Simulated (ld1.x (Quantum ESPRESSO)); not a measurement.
**Pseudopotential generation for Al**

Aluminium (Al, Z = 13), core [Ne], reference valence 3s2 3p1, valence charge 3. Level asked for: PAW potential, PBE, scalar-relativistic, made with ld1.x (Quantum ESPRESSO) 7.5.

## Input
```
 &input
   title='Al', zed=13., rel=1, dft='PBE', iswitch=3,
   config='[Ne] 3s2 3p1',
   nld=2, rlderiv=3.65, eminld=-3.0, emaxld=5.0, deld=0.02
 /
 &inputp
   pseudotype=3, lpaw=.true., tm=.true., lloc=-2, rcloc=3.20,
   nlcc=.false.,
   which_augfun='PSQ', rmatch_augfun_nc=.true.,
   file_pseudopw='Al.UPF', file_wfcaegen='ae.wfc', file_wfcncgen='nc.wfc', file_beta='beta', file_chi='chi', file_wfcusgen='us.wfc'
 /
4
3S  1  0   2.00   0.00  1.40  1.65  0.0
3S  1  0   0.00  -0.25  1.40  1.65  0.0
3P  2  1   1.00   0.00  2.50  3.35  0.0
3P  2  1   0.00   1.45  2.50  3.35  0.0
 &test
   configts(1)='3s2 3p1'
 /
```

Run as:
```bash
ld1.x < Al.in > Al.out
```

## Output
```
     Program LD1 v.7.5
     --------------------------- All-electron run ----------------------------

     Al
     scalar relativistic calculation

     atomic number is 13.00
     dft =PBE   lsd =0 sic =0 latt =0  beta=0.20 tr2=1.0E-14
     Exchange-correlation= PBE
                           (   1   4   3   4   0   0   0)
     mesh =1135 r(mesh) = 100.48924 a.u. xmin = -7.00 dx = 0.01250
     1 Ry =  13.60569312 eV, c = 137.03599908

     n l     nl                  e(Ry)          e(Ha)          e(eV)
     1 0     1S 1( 2.00)      -111.0670       -55.5335     -1511.1441
     2 0     2S 1( 2.00)        -7.9500        -3.9750      -108.1651
     2 1     2P 1( 6.00)        -5.1187        -2.5593       -69.6432
     3 0     3S 1( 2.00)        -0.5698        -0.2849        -7.7529
     3 1     3P 1( 1.00)        -0.1993        -0.0997        -2.7121

     final scf error:  7.9E-15 reached in  23 iterations

     Etot =    -485.370441 Ry,    -242.685221 Ha,   -6603.801277 eV

     Ekin =     486.252059 Ry,     243.126029 Ha,    6615.796290 eV
     Encl =   -1160.737048 Ry,    -580.368524 Ha,  -15792.632076 eV
     Eh   =     225.977757 Ry,     112.988878 Ha,    3074.584008 eV
     Exc  =     -36.863208 Ry,     -18.431604 Ha,    -501.549499 eV

     normalization and overlap integrals

     s(1S/1S) =  1.000000  <r> =   0.1202  <r2> =    0.0195  r(max) =   0.0779
     s(2S/2S) =  1.000000  <r> =   0.6261  <r2> =    0.4701  r(max) =   0.4954
     s(2P/2P) =  1.000000  <r> =   0.6034  <r2> =    0.4632  r(max) =   0.4264
     s(3S/3S) =  1.000000  <r> =   2.5429  <r2> =    7.5539  r(max) =   2.0856
     s(3P/3P) =  1.000000  <r> =   3.4481  <r2> =   14.3562  r(max) =   2.6447

     ------------------------ End of All-electron run ------------------------

     --------------------- Generating PAW atomic setup --------------------

      Generating local potential from pseudized AE potential:
      Matching radius rcloc =   3.2000
      Enforcing V''(0)=0 (lloc=-2)

      Local pseudo, rcloc= 3.190 Estimated cut-off energy=     2.97 Ry

      Computing core charge for PAW:

       r > 1.31 : true rho core
       r < 1.31 : rho core = a sin(br)/r    a=   1.82  b=   2.07

      Integrated core pseudo-charge :   1.46
      Wfc-us  3S rcutus= 1.665  Estimated cut-off energy=    43.38 Ry
      Wfc-us  3S rcutus= 1.665  Estimated cut-off energy=    15.28 Ry
      Wfc-us  3P rcutus= 3.354  Estimated cut-off energy=     6.88 Ry
      Wfc-us  3P rcutus= 3.354  Estimated cut-off energy=    14.33 Ry

     Required augmentation: PSQ   radius:    3.350000

     Q pseudized with Bessel functions
     Expected ecutrho=      93.8655 due to l1=  0   l2=  1

 %%%%%%%%%%%%%%%%%%%%%%%%%%%%%%%%%%%%%%%%%%%%%%%%%%%%%%%%%%%%%%%%%%%%%%%%%%%%%%
     Error in routine new_paw_hamiltonian (1):
     negative rho
 %%%%%%%%%%%%%%%%%%%%%%%%%%%%%%%%%%%%%%%%%%%%%%%%%%%%%%%%%%%%%%%%%%%%%%%%%%%%%%

     stopping ...
```

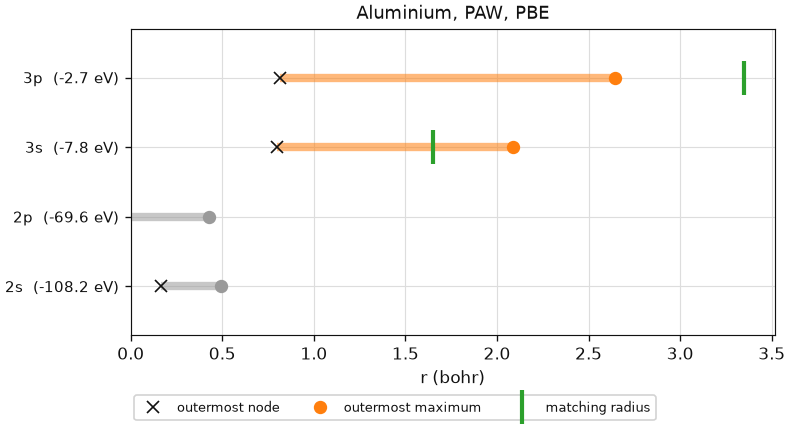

**Figure 1.** Outer shells of the all-electron reference atom: each bar runs from the outermost node (or the nucleus) to the outermost maximum of u(r); the tick is the radius chosen for the pseudo-wave. Shells without a tick have no pseudo-wave of their own. Levels, nodes and maxima are from ld1.x, scalar-relativistic.

- Radii against the shells: 3s: 1.65 bohr, between node and maximum; 3p: 3.35 bohr, outside the maximum.

## Outcome

```tsv
quantity	value
outcome	ended with an error
hardware	1 CPU thread, shared host
```

## What went wrong

The generator stopped with the message “new_paw_hamiltonian: negative rho”. In words: the spherical valence density built from the smooth waves and the augmentation charge turned negative at some radius.

Time and hardware: the run behind this lasted 0.12 s of wall time on one thread (processor not recorded).
